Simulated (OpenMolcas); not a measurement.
**RI-MP2/def2-SVPD (RICD fitting, core potential) run of CH4OSn (SMILES O=[CH][SnH3])**

Aim: the energy change on altering one bond length of CH4OSn at RI-MP2/def2-SVPD (RICD fitting, core potential), from 2 runs. 

The results are computed with OpenMolcas 26.06.

3 further runs of the same task are left out: 3 set aside as unsound or not needed.

## Step 1: The structure to begin with

CH4OSn: 7 atoms, total charge 0, spin state singlet. SMILES: `O=[CH][SnH3]`. The shape comes from GFN2-xTB, which is rough for such elements, and wasn't checked as a minimum.

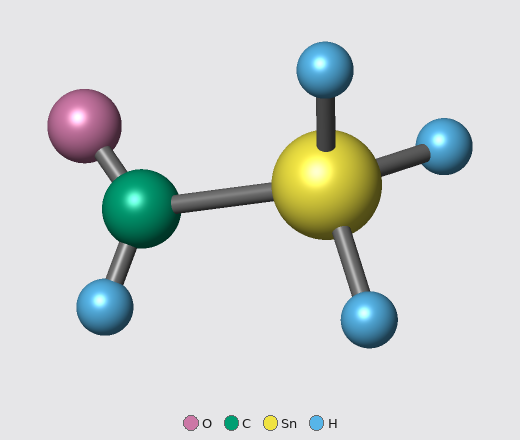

Viewed from a chosen angle; oxygen pink, carbon teal, tin yellow, hydrogen blue.

## Step 2: Energy and gradient at RI-MP2/def2-SVPD (RICD fitting, core potential)

calc.input

```
&GATEWAY
  BasLib
  $CurrDir
  BasisSet
  O.def2-SVPD....
  O1 -0.040250 -2.006680 1.072890 angstrom
  End of Basis
  BasisSet
  C.def2-SVPD....
  C2 -0.403680 -1.301100 0.190690 angstrom
  End of Basis
  BasisSet
  Sn.def2-SVPD....
  Sn3 0.258430 0.793760 -0.107170 angstrom
  End of Basis
  BasisSet
  H.def2-SVPD....
  H4 -1.124210 -1.656860 -0.567040 angstrom
  H5 -0.352090 1.400200 -1.543760 angstrom
  H6 -0.256090 1.813020 1.110260 angstrom
  H7 1.917880 0.957670 -0.155880 angstrom
  End of Basis
  RICD
  aCD

&SEWARD

&SCF
  PrOrbitals
  1 1

&MBPT2
  Frozen
  6
  Grdt

&ALASKA
```

The basis set def2-SVPD is read from a file made from the Basis Set Exchange's data (not shown).

Started as:

```bash
$ export MOLCAS_MEM=1860
$ pymolcas calc.input > calc.log
```

Output:

```text
--- Start Module: gateway ---
[...]
--- Stop Module: gateway /rc=_RC_ALL_IS_WELL_ ---
[...]
      Basis functions          107
[...]
       Convergence after  12 Iterations
[...]
::    Total SCF energy                               -328.2565211987
[...]
      Total spin, S                                     0.0000000000
[...]
      Total electronic charge=   40.000000
      Total            charge=   -0.000000
[...]
--- Start Module: mbpt2 ---
[...]
WARNING!
Default frozen orbitals as non valence orbitals is overwritten by user input.
Default values:   2
[...]
       Reference weight ( Cref**2 )         =        0.86213
::    Total MBPT2 energy                             -328.7087806769
[...]
      Dipole Moment (debye):
      Origin of the operator (angstrom)=    0.1691    0.3291    0.0358
                   X= -6.8120E-01               Y=  8.5234E-01               Z= -1.4050E+00           Total=  1.7789E+00
      Quadrupole Moment (debye*angstrom):
[...]
--- Stop Module: mbpt2 /rc=_RC_ALL_IS_WELL_ ---
[...]
--- Start Module: alaska ---
[...]
 *              Molecular gradients               *
 **************************************************
  Irreducible representation: a
 ------------------------------------------------------------------------------------------
                              X                       Y                       Z
 ------------------------------------------------------------------------------------------
  O1               -1.62078158040333E-02    3.04519955690203E-02   -3.87823388165067E-02
  C2                1.05834742180093E-02   -3.52423967586892E-02    3.41518718416225E-02
  SN3              -1.69728788057522E-03   -1.25310701158465E-03   -1.74737841068762E-03
  H4                7.64650142307266E-03    7.14192735246977E-03    6.06237048932368E-03
  H5                5.15185179451438E-03   -5.36408254307563E-04    9.30526118415020E-03
  H6                5.64852035425201E-03   -3.60437486992593E-03   -9.42823169158435E-03
  H7               -1.11252441052265E-02    3.04236397298996E-03    4.38445403750071E-04
 ------------------------------------------------------------------------------------------
--- Stop Module: alaska /rc=_RC_ALL_IS_WELL_ ---
[...]
```

It took 20 s on 1 thread of Arm Neoverse V1, shared host; peak memory 0.15 GiB.

## Step 3: The distorted shape at the same level

calc.input

```
&GATEWAY
 BasLib
 $CurrDir
 BasisSet
 O.def2-SVPD....
 O1 0.031782 -1.971114 1.148641 angstrom
 End of Basis
 BasisSet
 C.def2-SVPD....
 C2 -0.331648 -1.265534 0.266441 angstrom
 End of Basis
 BasisSet
 Sn.def2-SVPD....
 Sn3 0.330462 0.829326 -0.031419 angstrom
 End of Basis
 BasisSet
 H.def2-SVPD....
 H4 -1.124210 -1.656860 -0.567040 angstrom
 H5 -0.280058 1.435766 -1.468009 angstrom
 H6 -0.184058 1.848586 1.186011 angstrom
 H7 1.989912 0.993236 -0.080129 angstrom
 End of Basis
 RICD
 aCD

&SEWARD

&SCF
 PrOrbitals
 1 1

&MBPT2
 Frozen
 6
 Grdt

&ALASKA
```

The basis set def2-SVPD is read from a file made from the Basis Set Exchange's data (not shown).

Started as:

```bash
$ export MOLCAS_MEM=1860
$ pymolcas calc.input > calc.log
```

Output:

```text
--- Start Module: gateway ---
[...]
--- Stop Module: gateway /rc=_RC_ALL_IS_WELL_ ---
[...]
      Basis functions          107
[...]
       Convergence after  12 Iterations
[...]
::    Total SCF energy                               -328.2512761005
[...]
      Total spin, S                                     0.0000000000
[...]
      Total electronic charge=   40.000000
      Total            charge=   -0.000000
[...]
--- Start Module: mbpt2 ---
[...]
WARNING!
Default frozen orbitals as non valence orbitals is overwritten by user input.
Default values:   2
[...]
       Reference weight ( Cref**2 )         =        0.86042
::    Total MBPT2 energy                             -328.7054759794
[...]
      Dipole Moment (debye):
      Origin of the operator (angstrom)=    0.2406    0.3644    0.1110
                   X= -5.3386E-01               Y=  9.9323E-01               Z= -1.2879E+00           Total=  1.7118E+00
      Quadrupole Moment (debye*angstrom):
[...]
--- Stop Module: mbpt2 /rc=_RC_ALL_IS_WELL_ ---
[...]
--- Start Module: alaska ---
[...]
 *              Molecular gradients               *
 **************************************************
  Irreducible representation: a
 ------------------------------------------------------------------------------------------
                              X                       Y                       Z
 ------------------------------------------------------------------------------------------
  O1               -1.28209751414272E-02    2.67292831829131E-02   -3.21866375961015E-02
  C2                3.83364976078062E-02   -1.70607047661611E-02    6.07916844282306E-02
  SN3              -1.09779977808322E-03   -9.96538985792661E-04   -1.06823313827453E-03
  H4               -2.42363527231007E-02   -8.50750304943704E-03   -2.74967929298171E-02
  H5                5.21608983090127E-03   -1.45693074693254E-04    9.16210403228312E-03
  H6                5.73584034007468E-03   -3.33711298786010E-03   -9.56277923910465E-03
  H7               -1.11333001361649E-02    3.31826968097448E-03    3.60654442774694E-04
 ------------------------------------------------------------------------------------------
--- Stop Module: alaska /rc=_RC_ALL_IS_WELL_ ---
[...]
```

Wall time 20 s (1 thread of Arm Neoverse V1, shared host); peak memory 0.15 GiB.

## Step 4: Results

Level: RI-MP2/def2-SVPD (RICD fitting, core potential), 6 core orbitals frozen.

```
                                                         quantity          value
                                        first shape: total energy  -328.70878 Eh
                  first shape: dipole moment (mean-field density)         2.36 D
                 first shape: HOMO energy (Hartree–Fock orbitals)      -10.25 eV
                 first shape: LUMO energy (Hartree–Fock orbitals)        1.74 eV
               first shape: HOMO–LUMO gap (Hartree–Fock orbitals)       11.99 eV
         first shape: correlation energy (6 core orbitals frozen)     -452.3 mEh
                            first shape: largest force on an atom     2.669 eV/Å
                                    distorted shape: total energy  -328.70548 Eh
              distorted shape: dipole moment (mean-field density)         2.33 D
             distorted shape: HOMO energy (Hartree–Fock orbitals)      -10.16 eV
             distorted shape: LUMO energy (Hartree–Fock orbitals)        1.74 eV
           distorted shape: HOMO–LUMO gap (Hartree–Fock orbitals)       11.90 eV
     distorted shape: correlation energy (6 core orbitals frozen)     -454.2 mEh
                        distorted shape: largest force on an atom     3.798 eV/Å
energy change with the C2–H4 bond stretched from 1.104 to 1.215 Å       0.090 eV
```

In words: With the C2–H4 bond stretched from 1.104 to 1.215 Å the energy rises by 0.09 eV (8.7 kJ/mol). The first shape isn't relaxed at this level, so the change isn't measured from a minimum. The largest force (first shape) is 2.67 eV/Å: the shape isn't a stationary point for this species at this level. Mulliken charges (first shape) of the mean-field density run from -0.61 on O1 to +0.75 on Sn3; in a basis this large or diffuse they mean little. Mulliken charges (distorted shape) of the mean-field density run from -0.58 on O1 to +0.78 on Sn3; in a basis this large or diffuse they mean little.
